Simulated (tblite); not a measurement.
## Run report: C5H13BO3Si, frequency calculation

C5H13BO3Si, computed with GFN2-xTB harmonic vibrations, gas phase (tblite 0.8.0).

It belongs to a series of runs on one base structure; here: H on C replaced by B(OH)2.

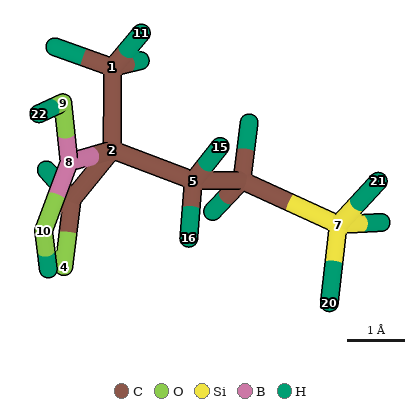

**Figure 1.** The structure (stick view, seen at a tilt; atoms are numbered from 1 in the order of the input).

Input file:
```
{"job": {"kind": "ir", "xc": "GFN2-xTB", "basis": "xTB"}, "charge": 0, "multiplicity": 1}
C     -1.421568     1.325964    -0.647942
C     -0.934834    -0.051510    -0.200196
C     -0.965945    -1.037120    -1.314489
O     -0.637854    -2.198935    -1.210400
C      0.496148     0.001078     0.402801
C      1.559122     0.468868    -0.586664
Si     3.309794     0.407156     0.153454
B     -1.865522    -0.698506     0.989413
O     -2.596273     0.137668     1.745519
O     -1.853439    -2.021066     1.230198
H     -1.400799     2.013237     0.192913
H     -0.804686     1.726574    -1.449344
H     -2.447400     1.261603    -1.002535
H     -1.371434    -0.661310    -2.273397
H      0.479429     0.664364     1.269640
H      0.754238    -0.999878     0.754872
H      1.518147    -0.160439    -1.478185
H      1.339923     1.486470    -0.911010
H      4.264448     0.865919    -0.857175
H      3.631088    -0.963125     0.554528
H      3.369529     1.288431     1.322244
H     -3.090945    -0.290388     2.446280
H     -1.335920    -2.538071     0.597793
```

The first line tells a small driver script what to run in tblite; the rest is the geometry in Å.

Run on 1 CPU thread, shared host.

Launched with:
```bash
OMP_NUM_THREADS=1 python <driver script> task.json out
```

Output:
```
mode    cm-1     km/mol
  1      44.3      0.47
  2      56.8      0.26
  3      76.8      0.64
  4      86.9      0.62
  5     123.0      0.27
  6     148.6     21.99
  7     175.9      4.22
  8     197.1      2.19
  9     209.5      0.31
 10     224.5      5.62
 11     261.6      8.37
 12     280.1      6.72
 13     352.7      3.90
 14     375.4      2.03
 15     464.9     15.19
 16     510.8     35.20
 17     530.1     30.00
 18     561.8     32.61
 19     606.9     20.93
 20     624.2    154.19
 21     674.6     45.31
 22     720.7    190.03
 23     733.9     13.53
 24     770.7     98.19
 25     783.4    184.06
 26     788.3    185.32
 27     801.0    386.03
 28     847.9     33.66
 29     903.5     11.04
 30     946.6     23.09
 31     955.8    138.06
 32     971.2     58.81
 33    1006.8    155.23
 34    1068.4     26.37
 35    1097.7     13.57
 36    1114.6     17.48
 37    1175.3     66.06
 38    1205.5    394.26
 39    1230.8     43.90
 40    1239.8     36.99
 41    1296.2      2.35
 42    1332.7    289.45
 43    1342.0     61.86
 44    1381.1     17.71
 45    1408.9      2.76
 46    1480.0      1.35
 47    1482.0      0.27
 48    1494.1      6.25
 49    1504.7     10.07
 50    1720.4    308.17
 51    2254.8    334.57
 52    2263.7    352.46
 53    2268.9    214.84
 54    2766.2    125.48
 55    2964.2      1.49
 56    2974.5     62.18
 57    2981.8     35.42
 58    2991.4     33.46
 59    3023.9     41.36
 60    3039.8     34.38
 61    3056.8     16.89
 62    3421.6     85.01
 63    3599.7     20.19
```

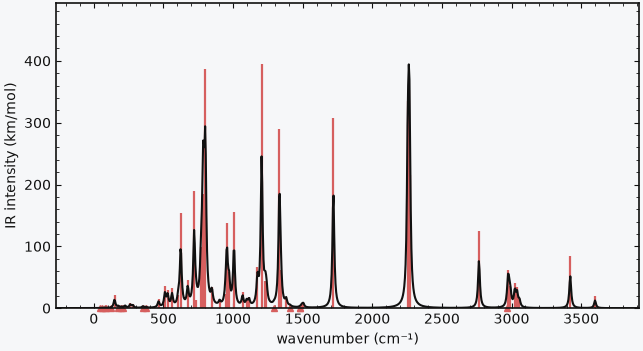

**Figure 2.** Harmonic infrared spectrum, unscaled: sticks (degenerate modes added up, dark ones marked on the axis) with a Lorentzian envelope of 16 cm⁻¹ full width, scaled to the tallest stick. 63 modes from 44 to 3600 cm⁻¹, none imaginary. The strongest line is at 1206 cm⁻¹ (394 km/mol).

Results in brief:

| quantity | value |
| --- | --- |
| outcome | converged |
| total energy | −886.1692 eV |
| zero-point energy | 110.0740 kcal/mol |
| wall time | 1.2 s |
| peak memory | 0.18 GiB |

Hardware used: one thread of Arm Neoverse V1. The machine was shared with other jobs.
